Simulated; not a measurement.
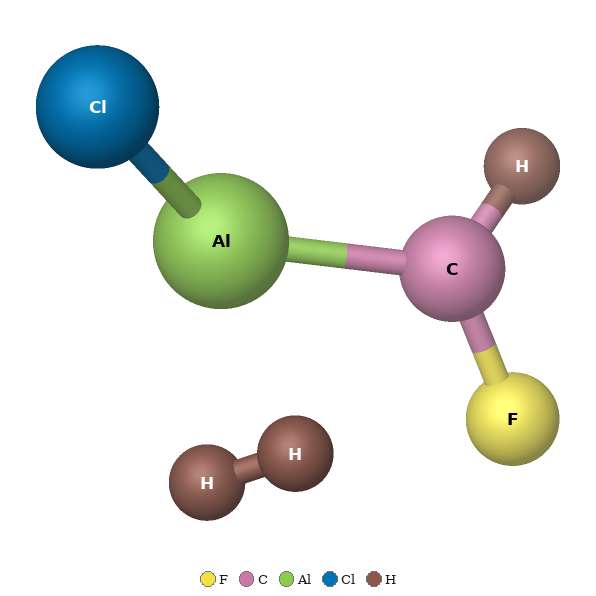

Computed geometry: PBE0-D4/def2-TZVP optimisation. No frequency run is at hand to confirm it as a minimum. Method: RKS PBE0-D4/def2-TZVPP.

Computed properties:

The species is CH3AlClF.
- HOMO energy (Kohn–Sham orbital): −5.79 eV
- LUMO energy (Kohn–Sham orbital): −2.53 eV
- HOMO–LUMO gap: 3.26 eV
- dispersion correction: −11.3 kJ/mol

Time and hardware: the PBE0-D4/def2-TZVPP run behind this (7 atoms in its input) needed 2.9 s (wall time) on 2 threads of Arm Neoverse V2. The host was shared, so the time is rough. The program was a development build.
